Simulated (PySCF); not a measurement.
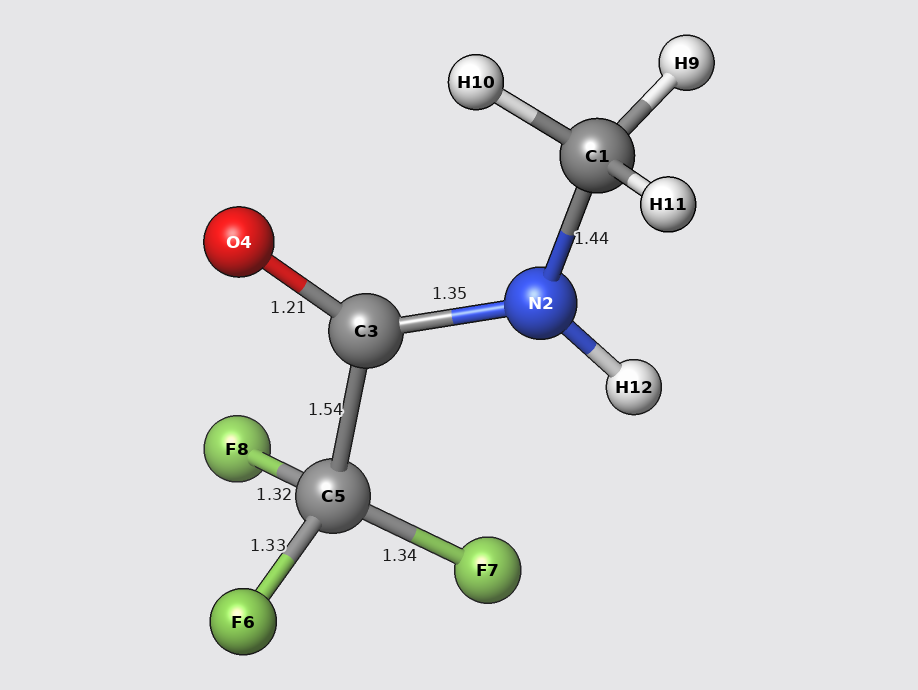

Bond lengths are marked in Å; every bond is drawn as one stick. Computed geometry: PBE0-D3(BJ)/def2-SVP optimisation. No frequency run is at hand to confirm it as a minimum.

Which of the marked bonds are single, double, triple or aromatic?

C1–N2 single; N2–C3 single; C3–O4 double; C3–C5 single; C5–F6 single; C5–F7 single; C5–F8 single.

Give the structure as SMILES.

CNC(=O)C(F)(F)F

Time and hardware: the PBE0-D3(BJ)/def2-SVP geometry optimisation behind this (12 atoms in its input) needed 3.5 min (wall time) on one thread (processor not recorded).
